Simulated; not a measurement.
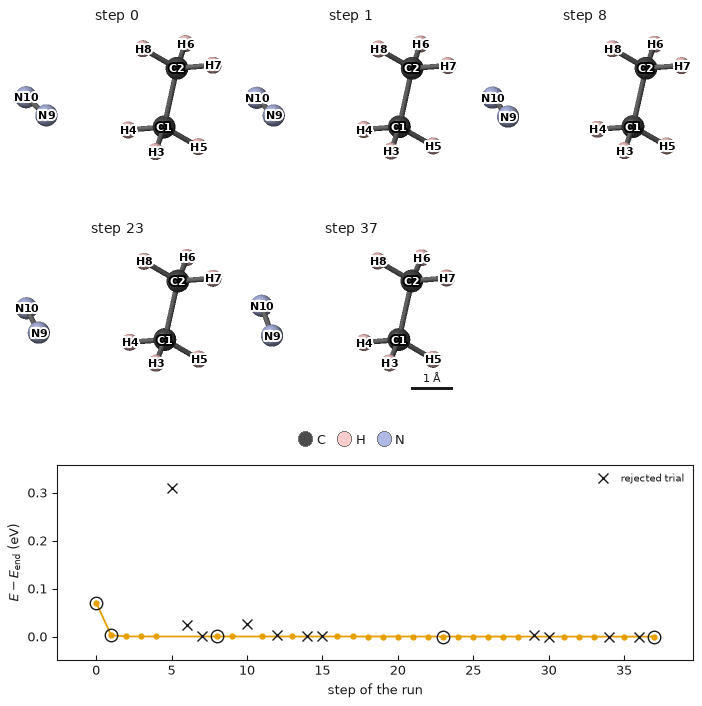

Frames of a relaxation of C$_{2}$H$_{6}$N$_{2}$, marked on the history of the run. Style: ball-and-stick. Shown at a tilt.

These are results of RKS PBE0-D4/def2-TZVP, not measurements. Set-up: force threshold 0.005 eV/Å; at most 200 steps.

**What happens along the run?**

The energy falls by 0.071 eV in 26 accepted moves (37 points after the start). Largest force component: 2.8 eV/Å at the start, 0.0024 eV/Å at the end. The line search rejected the trial steps at points 5, 6, 7, 10, 12, 14, 15, 29 and more of the run, counted from 0. The forces were under the threshold at step 4 (counted from 0), but the run went on from there. The largest move after the best rigid fit is that of N9, 0.27 Å. Largest moves by element: N 0.27 Å, H 0.08 Å, C 0.04 Å. Near-neighbour distances that change, for instance: N9–N10 1.112 → 1.089 Å, C1–H3 1.110 → 1.093 Å, C1–C2 1.528 → 1.519 Å. The run took 35 s on 4 threads of Intel Xeon Platinum 8488C, with other jobs on the host. From step 0 to 1: N9 moves most (0.18 Å), energy −0.068 eV. From step 1 to 8: N10 moves most (0.05 Å), energy −0.002 eV. From step 8 to 23: N atoms move most (0.08 Å), energy 0.000 eV. From step 23 to 37: N10 moves most (0.09 Å), energy 0.000 eV.

```tsv
step	E − E(0), eV	largest force component, eV/Å	note
0	0.0000	2.7920	
1	-0.0684	0.1253	
2	-0.0707	0.0492	
3	-0.0707	0.0113	
4	-0.0708	0.0013	
5	0.2378	6.5016	rejected
6	-0.0460	2.1785	rejected
7	-0.0691	0.6011	rejected
8	-0.0708	0.0472	
9	-0.0708	0.0121	
10	-0.0438	2.2297	rejected
11	-0.0708	0.0122	
13	-0.0708	0.0118	
14	-0.0708	0.0813	rejected
16	-0.0708	0.0026	
17	-0.0708	0.0635	
19	-0.0709	0.0412	
20	-0.0709	0.0414	
21	-0.0709	0.0364	
23	-0.0709	0.0369	
24	-0.0710	0.0409	
26	-0.0710	0.0642	
27	-0.0710	0.0184	
28	-0.0710	0.0007	
30	-0.0709	0.1802	rejected
31	-0.0710	0.0442	
33	-0.0711	0.0200	
34	-0.0710	0.1508	rejected
36	-0.0711	0.1319	rejected
37	-0.0711	0.0024
```

Limits of the set-up: the start holds two separate molecules, 3.1 Å apart at their closest, whose relative position is a soft coordinate.
